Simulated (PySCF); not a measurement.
# C5H9NSi2: what the fields show

```xyz
17

C    -0.4188    2.9259   -0.9335
C    -0.4672    1.8621   -0.3857
C    -0.5089    0.5510    0.2288
C    -0.4954   -0.5293   -0.8666
Si   -0.9913   -2.2688   -0.2784
Si    0.9461    0.4340    1.4707
C     2.4939    0.4008    0.4258
N     3.4319    0.3674   -0.2309
H    -0.3904    3.8611   -1.4072
H    -1.4513    0.4800    0.7870
H     0.4914   -0.5543   -1.3362
H    -1.1925   -0.2228   -1.6533
H     0.0413   -2.8310    0.5947
H    -1.1803   -3.1253   -1.4478
H    -2.2494   -2.1650    0.4693
H     1.0132    1.6334    2.3068
H     0.9207   -0.8072    2.2464
```

Geometry: GFN2-xTB.

The calculation used PBE0/pcSseg-1, SCF density, gas phase, non-relativistic (PySCF 2.14.0).

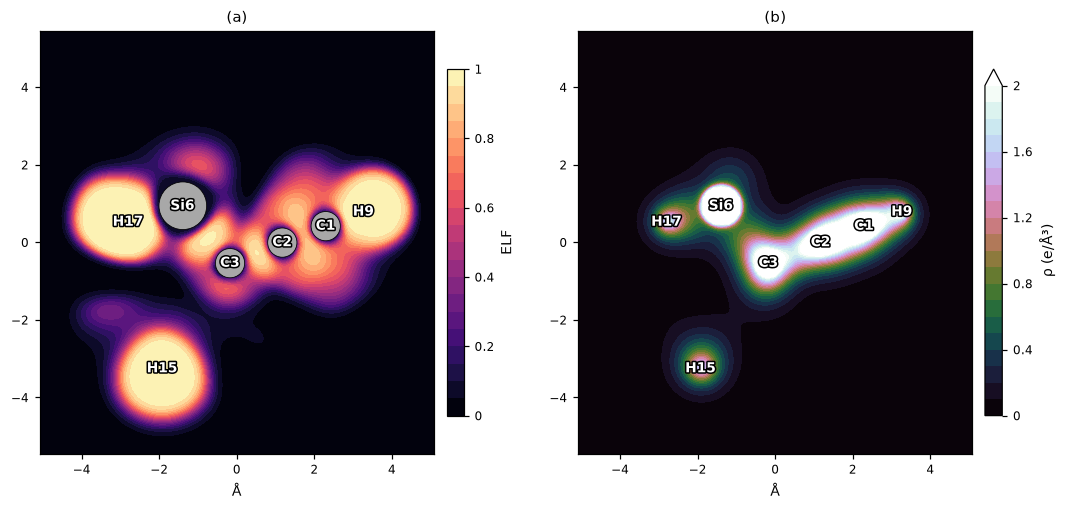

Figure 1. (a) ELF; (b) total electron density on the plane of atoms C2, C3 and Si6. Grey discs cover the atomic cores in the ELF map.

### Describe what can be read from this map.

The section cuts through C, Si and H sites. C–C (1.20 Å): the density is about 2.7 e/Å³ at the midpoint; the ELF peaks at about 0.85 between the atoms: a short, multiple covalent bond. C–H (1.05 Å): ρ is about 2.1 e/Å³ halfway; the ELF climbs to about 1 towards the hydrogen, as it does in any bond to H; an ordinary covalent bond to hydrogen. C–Si (1.92 Å): ρ is about 0.9 e/Å³ halfway; the ELF peaks at about 0.95 between the atoms; localised, covalent bonding. Si–H (1.46 Å): ρ is about 0.82 e/Å³ halfway; the ELF climbs to about 1 towards the hydrogen.

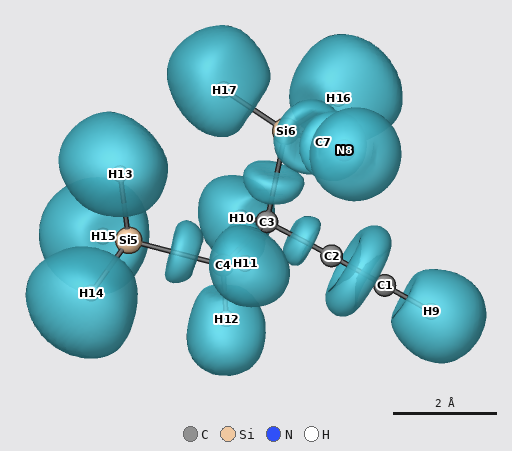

Figure 2. Isosurface of the electron localisation function at 0.8 (cyan), seen at a tilt. Only the valence region is drawn (cores and ρ < 0.01 e/Å³ removed).

### Identify the bonds, lone pairs and shells in this picture.

The ELF exceeds this value in three regions between bonded C–C atoms (shared pairs), one region between bonded C–N atoms (shared pairs), three regions between bonded C–Si atoms (shared pairs), nine regions around hydrogen nuclei and one lobe on N, pointing away from the bonds (lone pairs). Profiles from the grid: C–N (1.15 Å): the ELF peaks at about 0.85 between the atoms: a multiple bond.

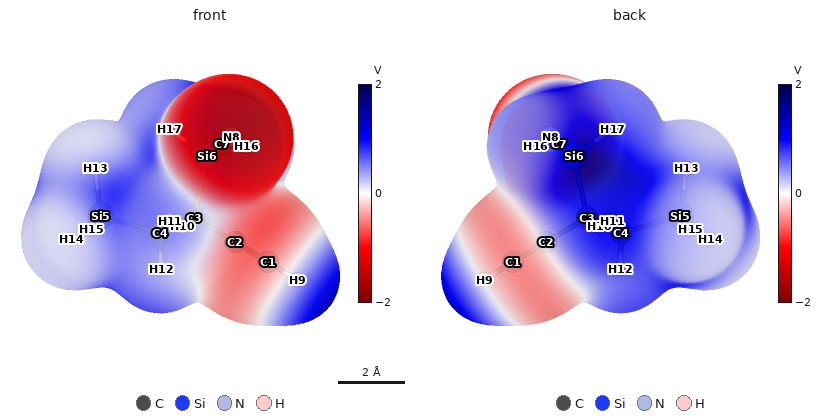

Figure 3. The molecular electrostatic potential painted on the density surface at 0.001 e/bohr³, seen from the front and from behind; the colour scale runs from red (negative) to blue (positive).

### Which sites attract a positive test charge, and which a negative one?

A positive charge is drawn to the negative regions and a negative charge to the positive ones. The most negative region (about −1.6 V) lies over N8, the most positive (about +1.5 V) over Si6. N8 is a likely acceptor of a hydrogen bond.

The PBE0/pcSseg-1 NMR shielding run behind this (17 atoms in its input) took 64 s (wall time) on one thread of Arm Neoverse N1, with a peak memory of 0.87 GiB. The host was shared with other jobs.
